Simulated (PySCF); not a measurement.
Input

```
{"job": {"kind": "uv", "xc": "B3LYP", "basis": "def2-SVPD", "nstates": 8, "ntriplets": 3}, "charge": 0, "multiplicity": 1}
N      2.683044    -0.298390    -0.889087
C      1.687077    -0.337027    -0.330410
C      0.426807    -0.366164     0.345848
F      0.415769    -1.104349     1.480735
C     -0.452368     0.879855     0.303841
F     -1.149928     1.197657     1.406957
C     -0.849743    -0.334184    -0.488771
F     -1.892510    -1.072778    -0.074501
H     -0.087157     1.765390    -0.206064
H     -0.772107    -0.325356    -1.571076
```

Launched as:

```sh
OMP_NUM_THREADS=1 python probes_run.py task.json out
```

Geometry: GFN2-xTB.

Level of theory: B3LYP/def2-SVPD, SCF density, gas phase in PySCF 2.14.0.

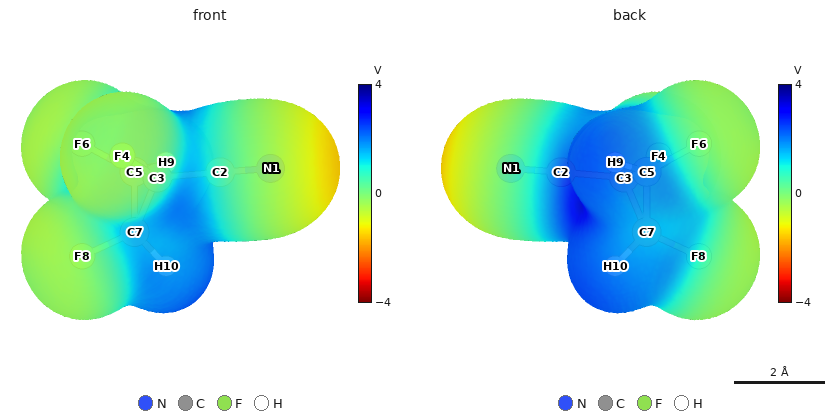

C4H2F3N. The electrostatic potential painted on the density surface at 0.004 e/bohr³, seen from the front and from behind; red is negative and blue positive.

Question: Describe the electrostatic potential map.

Answer: The most negative region (about −1.5 V) lies over N1, the most positive (about +3.0 V) over C2, C5 and C7. N1 is a likely acceptor of a hydrogen bond.

The TDDFT B3LYP/def2-SVPD run behind this (10 atoms in its input) took 30 s of wall time on one thread of Arm Neoverse V1, with a peak memory of 0.77 GiB. The host was shared with other jobs, which can slow a run.
